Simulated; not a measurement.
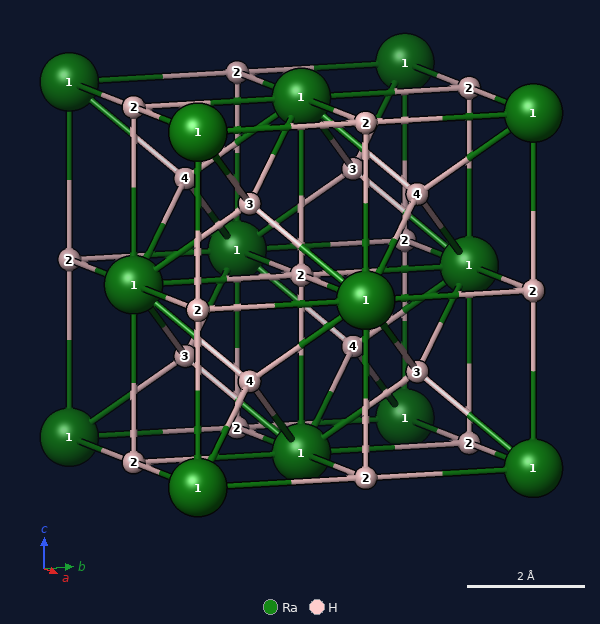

This is a crystal of RaH$_{3}$ (built on the BiF3 type). A ball-and-stick model of the conventional cell (4 times the calculation's cell), seen slightly off an axis. Lengths and directions refer to the drawn axes.

Theory: DFT PBEsol, scalar-relativistic, plane waves, PAW. Settings: plane-wave cutoff 600 eV; k-point mesh 10 × 10 × 10; occupations gaussian; smearing width 0.05 eV; no spin polarisation.

Now this is done to it. The cell is strained by +1.1 % along [0 1 −1], +0.1 % along a, −0.9 % along [0 1 1] (volume +0.4 %), the atoms keeping their fractional coordinates. No relaxation follows.

What is the effect?

Answer. Some distances before and after: H–Ra 2.669 → 2.655 to 2.690 Å, H–Ra 3.082 → 3.086 Å. The space group (tolerance 0.01 Å) goes from Fm-3m (No. 225) to Immm (No. 71). The energy changes by less than 1 meV per atom. The pressure goes from 0.1 to 0.0 GPa. The principal stresses (compression positive) are 0.6 GPa along [0 1 1], −0.6 GPa along [0 1 −1], none along the third axis. The largest forces, 0.049 eV/Å, act on H3 and H4.

Time and hardware: of two timed runs behind this (PBEsol single point; inputs of 4 atoms), the shorter took 2.7 s of wall time and the longer 8.5 s, on 4 threads of Arm Neoverse N1. The hosts were shared, so the times are rough. The program was a development build.
